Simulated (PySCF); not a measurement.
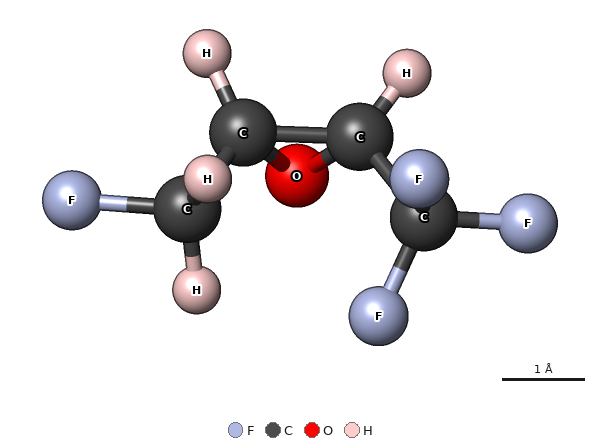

Figure 1. The input geometry (ball-and-stick view, seen at a tilt).

# Run report: C4H4F4O, NMR shielding calculation

- system: C4H4F4O
- method: GIAO PBE0/pcSseg-1 NMR shielding, non-relativistic, gas phase (PySCF 2.14.0)

The geometry comes from this level: GFN2-xTB, MD frame at 625 fs, 300 K. It belongs to a series of runs on one base structure; here: MD frame at 625 fs, 300 K. Figures and captions count atoms from 1; the log counts them from 0 in places.

### The input
```
{"job": {"kind": "nmr", "xc": "PBE0", "basis": "pcSseg-1", "pop": false}, "charge": 0, "multiplicity": 1}
F      1.927600    -0.950700     0.244200
C      0.561100    -0.734100    -0.116200
C     -0.100200     0.037300     1.035100
O     -0.990300    -0.628600     1.964000
C     -1.512500     0.232900     0.981300
C     -2.324100    -0.353900    -0.148800
F     -3.618600    -0.252200    -0.026400
F     -1.987400    -1.633300    -0.323000
F     -2.015800     0.397000    -1.263200
H      0.237400    -1.752500    -0.007100
H      0.513000    -0.096700    -0.999500
H      0.449800     0.812500     1.577700
H     -2.004200     1.002100     1.446600
```

The first line tells a small driver script what to run in PySCF; the rest is the geometry in Å.

Machine: 1 CPU thread, shared host.

Run as:
```bash
OMP_NUM_THREADS=1 python <driver script> task.json out
```

### The program's output
```
coarse grid: 12256 points
cycle   1  E = -628.3712483420  dE =  1.635e+00  |g| = 1.113e+00  |ddm| = 3.239e+00
cycle   2  E = -628.0098484946  dE =  3.614e-01  |g| = 1.873e+00  |ddm| = 1.913e+00
cycle   3  E = -628.5780937974  dE = -5.682e-01  |g| = 1.522e-01  |ddm| = 1.316e+00
cycle   4  E = -628.5809203069  dE = -2.827e-03  |g| = 9.050e-02  |ddm| = 1.387e-01
cycle   5  E = -628.5822792362  dE = -1.359e-03  |g| = 1.419e-02  |ddm| = 6.058e-02
cycle   6  E = -628.5823124603  dE = -3.322e-05  |g| = 4.421e-03  |ddm| = 1.214e-02
cycle   7  E = -628.5823159536  dE = -3.493e-06  |g| = 9.009e-04  |ddm| = 3.198e-03
final grid: 123944 points
cycle   8  E = -628.6733663844  dE = -5.189e-05  |g| = 1.237e-02  |ddm| = 2.775e-02
cycle   9  E = -628.6733162351  dE =  5.015e-05  |g| = 2.110e-02  |ddm| = 2.030e-02
cycle  10  E = -628.6733937733  dE = -7.754e-05  |g| = 1.350e-03  |ddm| = 1.316e-02
cycle  11  E = -628.6733940978  dE = -3.245e-07  |g| = 4.990e-04  |ddm| = 1.257e-03
cycle  12  E = -628.6733941327  dE = -3.490e-08  |g| = 1.438e-04  |ddm| = 3.733e-04
cycle  13  E = -628.6733941358  dE = -3.130e-09  |g| = 2.537e-05  |ddm| = 1.004e-04
cycle  14  E = -628.6733941359  dE = -1.021e-10  |g| = 7.733e-06  |ddm| = 2.218e-05
```

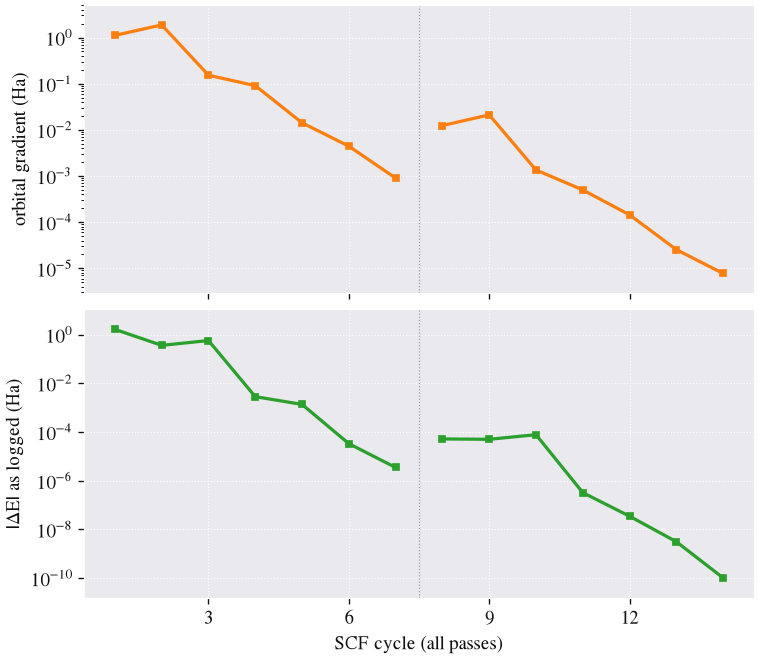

Figure 2. Convergence of the self-consistent field: orbital gradient and size of the energy change against the SCF cycle. The dotted line marks the change from a coarse to the final integration grid. The first 7 cycles use a coarse grid, the final grid takes over at cycle 8, and the field converges after 14 cycles in all.

```
converged SCF energy = -628.6733941359

GIAO shielding tensors (ppm)
atom      isotropic    diamagn.    paramagn.     s11        s22        s33       span
  0 F      415.247     470.862     -55.615    372.794    427.571    445.375     72.581
  1 C       93.215     240.768    -147.553     49.691     81.622    148.332     98.641
  2 C      128.934     246.329    -117.395     82.020    135.742    169.041     87.021
  3 O      275.828     398.144    -122.315    115.242    309.934    402.309    287.067
  4 C      135.179     255.665    -120.486     94.464    139.442    171.630     77.167
  5 C       54.016     242.856    -188.840     48.660     54.385     59.005     10.345
  6 F      265.697     466.117    -200.420    194.099    273.604    329.388    135.289
  7 F      261.853     474.872    -213.019    176.303    287.027    322.229    145.926
  8 F      240.959     476.763    -235.804    138.484    234.768    349.625    211.140
  9 H       25.584      28.208      -2.624     19.067     26.170     31.516     12.449
 10 H       25.971      28.292      -2.321     19.931     27.824     30.158     10.227
 11 H       27.918      29.336      -1.418     22.043     25.702     36.010     13.967
 12 H       29.792      31.527      -1.736     23.250     28.620     37.505     14.256
```

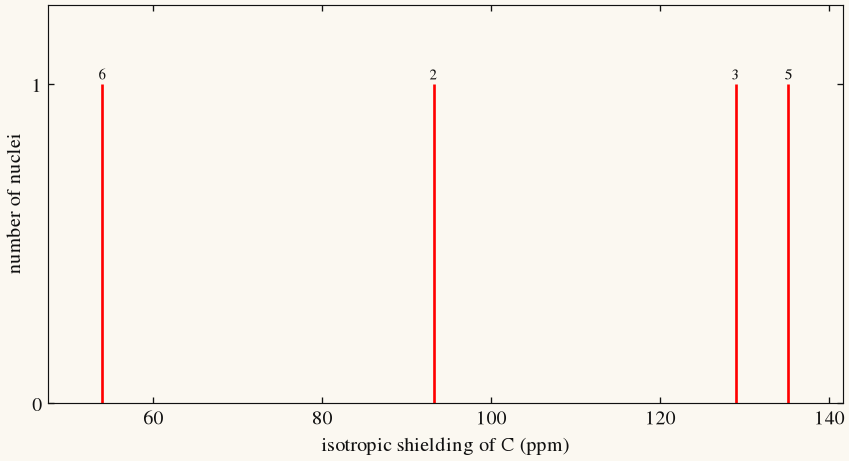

Figure 3. Isotropic shieldings of the carbon nuclei in this fixed geometry, labelled by atom number; shielding grows to the right, so chemical shift grows to the left. The least shielded is C6 (54.0 ppm), the most shielded C5 (135.2 ppm).

### Results in brief

- outcome: converged
- total energy: −628.673394 hartree
- HOMO: −8.74 eV
- LUMO: 0.97 eV
- dipole moment: 2.05 D
- isotropic shielding, F: 241.0 to 415.2 ppm
- isotropic shielding, C: 54.0 to 135.2 ppm
- isotropic shielding, O: 275.8 ppm
- isotropic shielding, H: 25.6 to 29.8 ppm
- wall time: 50 s
- peak memory: 0.82 GiB

Hardware used: one thread of Intel Xeon at 2.5 GHz. The machine was shared with other jobs.
